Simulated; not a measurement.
# 2H-TaSe2 hexagonal flake, bare edges (126 atoms): a short ab initio trajectory, part 2 of 2

How do the atoms of 2H-TaSe2 hexagonal flake, bare edges (126 atoms) move, and what local order do they keep?

Kohn-Sham DFT, PBE, PAW (set soft_2, large core), plane waves.

The cell: 84 Se and 42 Ta. The main run has no spin polarisation. The levels lack spin–orbit coupling.

So far. Step 2 (Dynamics started at 300 K): Over the second half of 208 fs the temperature averages 429 K with swings of 104 K r.m.s. The conserved energy stays within 0.060 meV/atom, peak to peak. From first frame to last Ta has the largest mean square displacement, 0.12 Å² at the end; the farthest move is 0.79 Å. The mean temperature of 429 K lies well off the 300 K of the input, so the thermostat hasn't yet brought the run to equilibrium. The run spans 0.21 ps, too short for its means to be equilibrium values.

## Step 3: Distances and neighbours late in the run

The g(r) is a mean over the second half; what follows it is taken at the last frame.

Mean of 15 frames; normalised to the volume that the atoms fill. Pair distribution functions g(r), in bins of 0.2 Å:

| r (Å) | total | Se-Se | Se-Ta | Ta-Ta |
| --- | --- | --- | --- | --- |
| 2.20 | 0.02 | 0.00 | 0.03 | 0.00 |
| 2.40 | 0.65 | 0.00 | 1.46 | 0.02 |
| 2.60 | 4.12 | 0.00 | 8.91 | 1.46 |
| 2.80 | 1.06 | 0.00 | 1.91 | 1.95 |
| 3.00 | 0.26 | 0.00 | 0.31 | 1.13 |
| 3.20 | 0.52 | 0.71 | 0.04 | 1.65 |
| 3.40 | 2.04 | 3.65 | 0.05 | 3.59 |
| 3.60 | 1.62 | 2.48 | 0.23 | 3.71 |
| 3.80 | 0.53 | 0.75 | 0.29 | 0.54 |
| 4.00 | 0.12 | 0.11 | 0.08 | 0.35 |
| 4.20 | 0.41 | 0.00 | 0.92 | 0.02 |
| 4.40 | 0.89 | 0.03 | 1.98 | 0.00 |
| 4.60 | 0.27 | 0.17 | 0.43 | 0.00 |
| 4.80 | 0.81 | 1.61 | 0.21 | 0.00 |
| 5.00 | 0.61 | 1.04 | 0.30 | 0.15 |
| 5.20 | 0.35 | 0.33 | 0.38 | 0.31 |
| 5.40 | 0.51 | 0.04 | 1.02 | 0.33 |
| 5.60 | 0.84 | 0.02 | 1.80 | 0.23 |
| 5.80 | 0.56 | 0.32 | 0.77 | 0.63 |
| 6.00 | 0.66 | 0.93 | 0.13 | 1.66 |
| 6.20 | 0.29 | 0.45 | 0.01 | 0.80 |
| 6.40 | 0.09 | 0.10 | 0.00 | 0.41 |
| 6.60 | 0.13 | 0.10 | 0.12 | 0.26 |
| 6.80 | 0.56 | 0.90 | 0.22 | 0.56 |
| 7.00 | 0.61 | 1.09 | 0.06 | 0.89 |
| 7.20 | 0.32 | 0.40 | 0.26 | 0.24 |
| 7.40 | 0.51 | 0.14 | 1.00 | 0.02 |
| 7.60 | 0.34 | 0.30 | 0.45 | 0.00 |

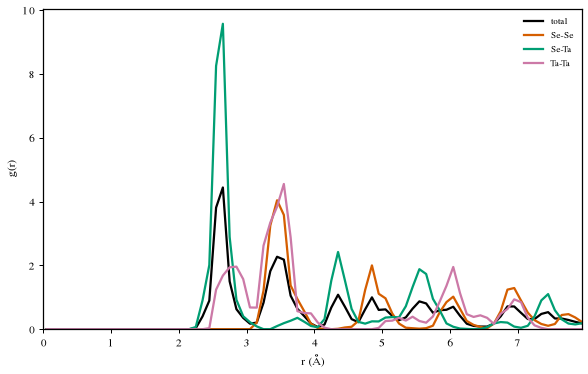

Pair distribution functions.

Bonds by pair of elements; cutoffs follow the first minimum of g(r), held within bounds set by covalent radii, and pairs that aren't listed don't count as bonded:

| pair A-B | cutoff (Å) | bonds | mean length (Å) | spread (Å) | shortest (Å) | B about A | A about B |
| --- | --- | --- | --- | --- | --- | --- | --- |
| Se-Ta | 3.27 | 228 | 2.62 | 0.108 | 2.31 | 2.71 | 5.43 |

How many atoms have how many bonded neighbours:

| element | mean | 2 | 3 | 4 | 6 |
| --- | --- | --- | --- | --- | --- |
| Se | 2.71 | 24 | 60 | 0 | 0 |
| Ta | 5.43 | 0 | 0 | 12 | 30 |

Bond angles, per cent of each kind in bins of 5°:

| angle (°) | Se-Ta-Se | Ta-Se-Ta |
| --- | --- | --- |
| 60–65 | 0.0 | 4.4 |
| 65–70 | 0.0 | 11.8 |
| 70–75 | 2.1 | 6.4 |
| 75–80 | 14.9 | 17.6 |
| 80–85 | 28.9 | 38.2 |
| 85–90 | 10.0 | 13.7 |
| 90–95 | 2.3 | 3.9 |
| 95–100 | 1.7 | 3.4 |
| 100–105 | 1.0 | 0.5 |
| 105–110 | 0.0 | 0.0 |
| 110–115 | 0.0 | 0.0 |
| 115–120 | 0.2 | 0.0 |
| 120–125 | 0.8 | 0.0 |
| 125–130 | 2.7 | 0.0 |
| 130–135 | 11.5 | 0.0 |
| 135–140 | 15.5 | 0.0 |
| 140–145 | 3.6 | 0.0 |
| 145–150 | 0.2 | 0.0 |
| 150–155 | 0.4 | 0.0 |
| 155–160 | 1.0 | 0.0 |
| 160–165 | 2.9 | 0.0 |
| 165–170 | 0.4 | 0.0 |

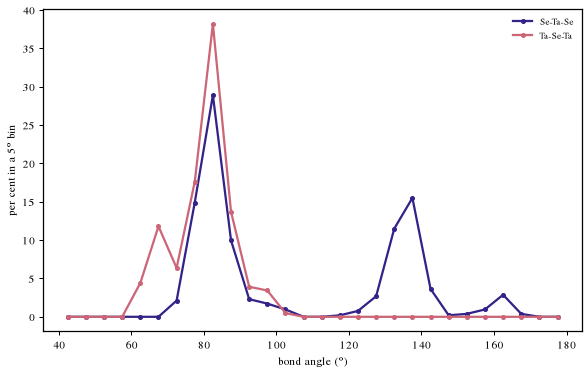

Distributions of the most common bond angles.

Bond angles (no mean is given where the spread exceeds 20°):

| angle | count | mean (°) | spread (°) |
| --- | --- | --- | --- |
| Se-Ta-Se | 522 | - | - |
| Ta-Se-Ta | 204 | 80.1 | 7.9 |

Bond length by coordination (bonds to H left out):

| element | coordination | atoms | mean bond length (Å) |
| --- | --- | --- | --- |
| Se | 2 | 24 | 2.56 |
| Se | 3 | 60 | 2.63 |
| Ta | 4 | 12 | 2.50 |
| Ta | 6 | 30 | 2.65 |

For some of the pairs, g(r) has its first main peak near 3.47 Å (Se-Se) and 2.61 Å (Se-Ta). By these cutoffs 71 % of Se atoms have 3 and 71 % of Ta atoms have 6 bonded neighbours. Bonds at Se atoms with 2 neighbours average 2.56 Å, against 2.63 Å at those with 3.

## Step 4: Single point at the last frame

The last frame is solved once more, with the analyses that the dynamics left out.

input.yaml reads:

```yaml
crystal:
  lattice:
    - [31.78343, 0.0, 0.0]
    - [0.0, 30.58, 0.0]
    - [0.0, 0.0, 13.34]
  atoms:
    - { symbol: Se, position: [0.28257, 0.21484, 0.62704] }
    - { symbol: Se, position: [0.28555, 0.22151, 0.35194] }
    - { symbol: Ta, position: [0.27033, 0.26675, 0.49508] }
    - { symbol: Se, position: [0.27563, 0.32943, 0.62196] }
    - { symbol: Se, position: [0.27855, 0.33076, 0.37161] }
    - { symbol: Ta, position: [0.16701, 0.439, 0.50176] }
    - { symbol: Se, position: [0.18151, 0.39103, 0.63667] }
    - { symbol: Se, position: [0.18315, 0.37496, 0.38946] }
    - { symbol: Ta, position: [0.24842, 0.39007, 0.49656] }
    - { symbol: Se, position: [0.28236, 0.44645, 0.62812] }
    - { symbol: Se, position: [0.28258, 0.44423, 0.36689] }
    - { symbol: Ta, position: [0.16896, 0.55983, 0.49069] }
    - { symbol: Se, position: [0.18331, 0.49682, 0.63174] }
    - { symbol: Se, position: [0.17907, 0.49555, 0.36894] }
    - { symbol: Ta, position: [0.24944, 0.49888, 0.49781] }
    - { symbol: Se, position: [0.28067, 0.55451, 0.62531] }
    - { symbol: Se, position: [0.28153, 0.5526, 0.36629] }
    - { symbol: Se, position: [0.18033, 0.60743, 0.62661] }
    - { symbol: Se, position: [0.17978, 0.61333, 0.36241] }
    - { symbol: Ta, position: [0.24672, 0.60886, 0.4936] }
    - { symbol: Se, position: [0.27171, 0.66916, 0.62629] }
    - { symbol: Se, position: [0.27143, 0.67011, 0.37339] }
    - { symbol: Ta, position: [0.26837, 0.73321, 0.50232] }
    - { symbol: Se, position: [0.28522, 0.78252, 0.6396] }
    - { symbol: Se, position: [0.2836, 0.77956, 0.36347] }
    - { symbol: Ta, position: [0.34377, 0.22173, 0.49467] }
    - { symbol: Se, position: [0.37335, 0.16781, 0.64572] }
    - { symbol: Se, position: [0.36641, 0.16252, 0.36612] }
    - { symbol: Ta, position: [0.41756, 0.17557, 0.50069] }
    - { symbol: Se, position: [0.47238, 0.21299, 0.6189] }
    - { symbol: Se, position: [0.47047, 0.20947, 0.37483] }
    - { symbol: Ta, position: [0.34509, 0.32817, 0.50076] }
    [... 88 atom lines left out ...]
    - { symbol: Se, position: [0.75439, 0.61844, 0.62903] }
    - { symbol: Se, position: [0.75226, 0.61776, 0.36768] }
    - { symbol: Ta, position: [0.8088, 0.58864, 0.5052] }
    - { symbol: Ta, position: [0.7155, 0.76288, 0.53062] }
    - { symbol: Se, position: [0.74959, 0.72833, 0.66329] }
    - { symbol: Se, position: [0.75796, 0.73427, 0.39576] }
kpoints:
  mp_grid: { grid: [1, 1, 1] }
hamiltonian:
  xc: pbe
  pseudopotentials: { kind: paw, core: large }
scf:
  occupations: { method: gaussian, width: 0.025 }
output:
  forces: true
  populations: true
  dos:
    method: { smearing: { sigma: 0.1 } }
    de: 0.1
    projected: { site_lists: { Se: [Se], Ta: [Ta] } }
  eigenvalues: true
  write_density: true
  write_potential: true
  volumetric_format: npy
  elf: true
```

Started as:

```
dft run input.yaml --threads 32 --pin off --max-ram 143360MiB --backend cuda --events-out ev --progress --plain --runs-dir out
```

Numbers of over 12 decimals in the logs are rounded to 6 here.

Log:

```text
[...]
GPU FFT provider: cuFFT
GPU libraries: cuBLAS 13.8.1, cuFFT 12.4.0, cuSOLVER 12.3.2
[...]
Crystal: 126 atoms, lattice volume = 12965.643 Å³
Basis set: ecut = 420 eV, 253473 PW (Γ), exchange–correlation on 432×432×180 points (8 copies of the dense FFT grid, shifted against one another)
Bands: 651, of which v1, the nominal top of the filled ones, is band 525 counted from 1 (524 counted from 0)
Symmetry: 1 space group operations
[...]
k-points: 1
[...]
GPU buffer pool allocated for 4199040 grid points (all kernels)
[...]
SCF iter   1: F=—  HF=-633820.725271 eV  |F-HF|=—  |Δ(HF+E_count)|=         —  Δρ=2.03e-2  dr2=8.97e1  ethr=3.10e-3  ⟨swp⟩=8.0  Hψ=3337  notcnv=0  defer=17
[...]
SCF iter  25: F=-633795.722514 eV  HF=-633795.722514 eV  |F-HF|=2.76e-8  |Δ(HF+E_count)|=   1.79e-8  Δρ=3.63e-7  dr2=6.80e-8  ethr=9.52e-12  ⟨swp⟩=26.0  Hψ=6606  notcnv=0
[...]
SCF 1 converged in 25 iterations: F = -633795.722514 eV  dr2 = 6.80e-8
[...]
WARN: The output density's exchange-correlation potential varies sharply where the density is thin. Do not read a vacuum level from v_tot or v_xc, or from such a field of the output density. On a cell that repeats whose density bears no net charge and no dipole along the vacuum's axis use v_es (v_loc + v_h of the components); [...]
SCF converged after 25 iterations
Free energy (F): -633795.722514 eV
[...]
Internal energy: -633795.691585 eV  (E = F + TS)
E sigma→0 (E₀):  -633795.707049 eV
Entropy (-TS):   -0.030930 eV (-0.245 meV/atom)
Fermi energy:    -2.099090 eV
[...]
--- Forces (eV/Å), atoms counted from 1 ---
[... 126 lines of forces left out ...]
  max |Σ_I F_I| component: 7.84e-5 eV/Å
--- Band table (eV) ---
[... left out ...]
--- Löwdin populations: 126 sites ---
  site symbol       q [e]
[... 126 lines, one an atom, left out ...]
  spilling = 0.007904 (of n_electrons = 1050.000000)
```

Elapsed: 8.2 s, on 1 × NVIDIA GB200 with 32 threads of Arm Neoverse V2, shared host; peak memory 3.6 GiB; 30 s of CPU time.

That memory is the host's; the program planned up to 22.6 GiB on the GPU.

The program notes that the exchange-correlation potential is rough where the density is thin.

The run gave:

| Quantity | Value |
| --- | --- |
| free energy | -633795.7225 eV |
| free energy per atom | -5030.1248 eV/atom |
| SCF cycles | 25 |
| r.m.s. force component | 0.4743 eV/Å |
| longest force | 1.903 eV/Å |
| Fermi energy | -2.099 eV |
| levels partly filled by over 2 per cent | 3 |
| spilling of the projection | 0.007904 |

Neighbours are counted within 3.27 Å (Se-Ta), the cutoffs taken from the dynamics.

Length of the force by element and coordination:

| element | coordination | atoms | mean length of the force (eV/Å) | spread | least | most |
| --- | --- | --- | --- | --- | --- | --- |
| Se | all | 84 | 0.700 | 0.304 | 0.124 | 1.60 |
| Se | 2 | 24 | 0.825 | 0.383 | 0.183 | 1.60 |
| Se | 3 | 60 | 0.649 | 0.249 | 0.124 | 1.29 |
| Ta | all | 42 | 0.851 | 0.371 | 0.174 | 1.90 |
| Ta | 4 | 12 | 0.958 | 0.335 | 0.546 | 1.54 |
| Ta | 6 | 30 | 0.808 | 0.376 | 0.174 | 1.90 |

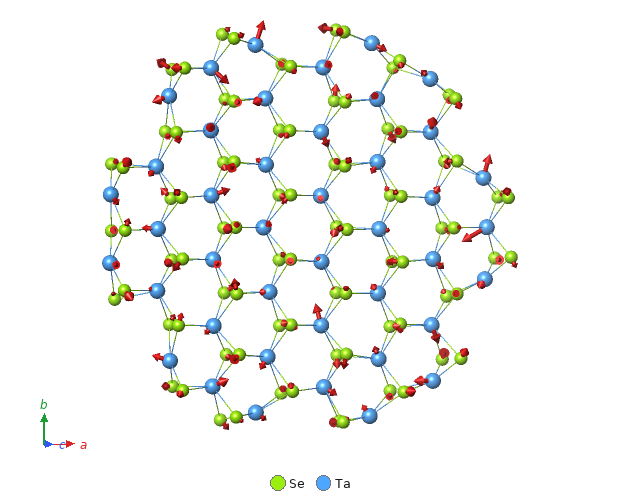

Forces as arrows; the longest in the cell is 1.90 eV/Å.

Löwdin charges by element and coordination (they lack the spilled electrons, 0.066 e an atom on average):

| element | coordination | atoms | mean charge (e) | spread | least | most |
| --- | --- | --- | --- | --- | --- | --- |
| Se | all | 84 | -0.230 | 0.0535 | -0.321 | -0.088 |
| Se | 2 | 24 | -0.269 | 0.0189 | -0.303 | -0.227 |
| Se | 3 | 60 | -0.214 | 0.0547 | -0.321 | -0.088 |
| Ta | all | 42 | 0.657 | 0.0499 | 0.566 | 0.735 |
| Ta | 4 | 12 | 0.703 | 0.0195 | 0.674 | 0.735 |
| Ta | 6 | 30 | 0.638 | 0.0463 | 0.566 | 0.720 |

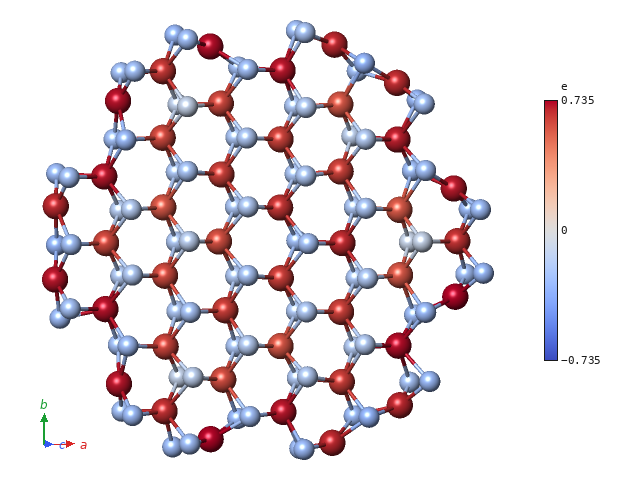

Atoms coloured by Löwdin charge.

States in the cell by windows of 1 eV, zero at the Fermi level; some projections on atomic orbitals stand beside the total:

| from (eV) | to (eV) | total | Se p | Ta d | Se s |
| --- | --- | --- | --- | --- | --- |
| -14 | -13 | 23.3 | 0.7 | 0.6 | 15.7 |
| -13 | -12 | 109.2 | 2.1 | 10.2 | 91.4 |
| -12 | -11 | 35.5 | 0.4 | 3.8 | 30.5 |
| -11 | -6 | 0.0 | 0.0 | 0.0 | 0.0 |
| -6 | -5 | 21.2 | 13.3 | 3.8 | 1.1 |
| -5 | -4 | 85.9 | 54.7 | 18.8 | 4.1 |
| -4 | -3 | 105.4 | 70.6 | 26.2 | 3.9 |
| -3 | -2 | 115.4 | 79.8 | 30.3 | 2.1 |
| -2 | -1 | 126.4 | 91.8 | 29.9 | 1.7 |
| -1 | 0 | 90.5 | 53.7 | 32.5 | 0.7 |
| 0 | 1 | 31.0 | 9.3 | 19.5 | 0.3 |
| 1 | 2 | 69.6 | 15.1 | 48.8 | 0.3 |

The stored curve holds about 713 of the 1050 electrons; the rest, give or take the few that broadening carries across the Fermi level, lie in deeper levels below its range.

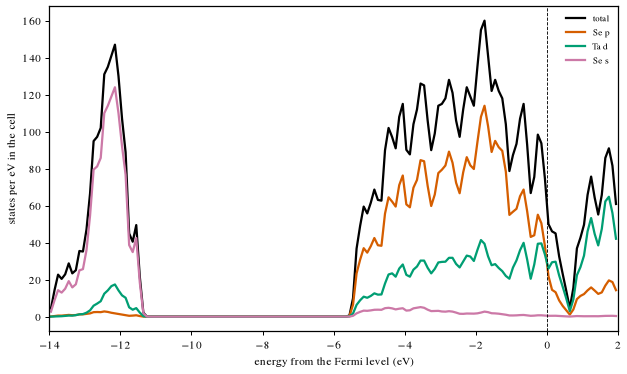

Total and projected density of states, with the broadening of the input.

Not all projections were asked for or kept, so they needn't add up to the total.

The levels nearest the highest filled one (over half full), pooled over k-points and spins:

| level less the highest filled one (eV) | occupation |
| --- | --- |
| -0.117 | 2 |
| -0.110 | 2 |
| -0.0901 | 2 |
| -0.0606 | 2 |
| -0.0268 | 1.92 |
| 0 | 1.17 |
| 0.0059 | 0.909 |
| 0.104 | 0 |
| 0.128 | 0 |
| 0.179 | 0 |
| 0.226 | 0 |
| 0.240 | 0 |

Mean Löwdin charges: Se -0.23, Ta +0.66 e (they miss 0.79 % of the electrons, so they add up to more than the cell's charge). Just under the Fermi level the largest share is Se p (56 % of the projected weight), just over it Ta d (63 % of the projected weight).

Local excerpt of 9 atoms (numbers count through the whole input) about Ta117, which bears the longest force; x, y, z are measured from there.

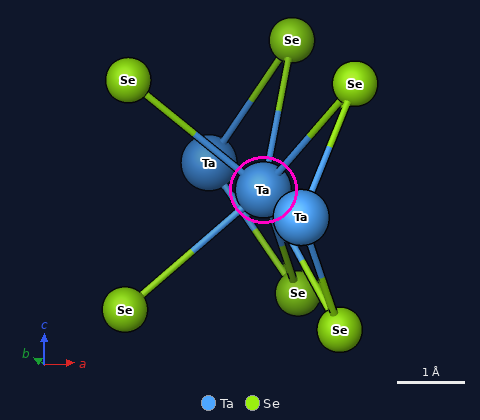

The atoms of the table, within 2.8 Å (arrows a, b, c point along x, y, z); some may hide others; the central atom is ringed.

| atom | x | y | z | distance (Å) | bonds | Löwdin charge (e) | Fx | Fy | Fz (eV/Å) |
| --- | --- | --- | --- | --- | --- | --- | --- | --- | --- |
| Ta117 | 0.00 | 0.00 | 0.00 | 0.00 | 6 | 0.66 | -1.64 | -0.91 | 0.30 |
| Se119 | 0.93 | 1.61 | -1.84 | 2.62 | 2 | -0.28 | 0.44 | 0.23 | -0.31 |
| Se112 | 1.02 | -1.61 | 1.81 | 2.63 | 2 | -0.30 | 0.21 | -0.49 | 0.11 |
| Se113 | 0.77 | -1.67 | -1.90 | 2.65 | 2 | -0.26 | 0.63 | -0.19 | -0.79 |
| Ta123 | -0.19 | 2.66 | 0.03 | 2.66 | 4 | 0.70 | 0.34 | 1.41 | 0.26 |
| Se118 | 0.83 | 1.60 | 2.00 | 2.69 | 2 | -0.28 | -0.01 | 0.55 | -0.62 |
| Se115 | -2.09 | -0.03 | 1.74 | 2.72 | 3 | -0.09 | 0.25 | 0.02 | -0.12 |
| Se116 | -2.15 | -0.05 | -1.73 | 2.76 | 3 | -0.09 | 0.76 | -0.19 | -0.43 |
| Ta111 | -0.10 | -2.80 | 0.00 | 2.80 | 4 | 0.73 | -0.42 | -0.46 | 0.68 |

The column of bonds counts only the pairs Se-Ta within 3.27 Å; other neighbours, such as metal atoms beside each other in a compound, aren't counted, and periodic images can show an atom twice.

## Step 5: Outcome

| Quantity | Value |
| --- | --- |
| mean temperature, second half | 429.3 K |
| temperature swing, second half | 103.8 K |
| slope of the conserved energy against time, by least squares | -0.2084 meV/atom/ps |
| free energy per atom | -5030.1248 eV/atom |
| r.m.s. force component | 0.4743 eV/Å |
| wall time of the 2 DFT runs | 3.1 min |

**Reading.** Over the second half of 208 fs the temperature averages 429 K with swings of 104 K r.m.s. The conserved energy stays within 0.060 meV/atom, peak to peak. The mean temperature of 429 K lies well off the 300 K of the input, so the thermostat hasn't yet brought the run to equilibrium. The run spans 0.21 ps, too short for its means to be equilibrium values. With the cutoffs above, 71 % of Se atoms have 3 and 71 % of Ta atoms have 6 bonded neighbours. 3 levels are partly filled, by over 2 % (at Γ alone): no clear gap opens at this level. Levels of broken or missing bonds inside a gap of the host would look the same.

[Logs are printed without paths, hosts, clocks, repeated set-up lines and the standing remarks that a program may print on its own settings, such as how far it seeks lower states.]

[Hosts, paths, dates, database ids (printed as entryN), source tags and the programs' standing remarks are cut or masked in the printed files.]
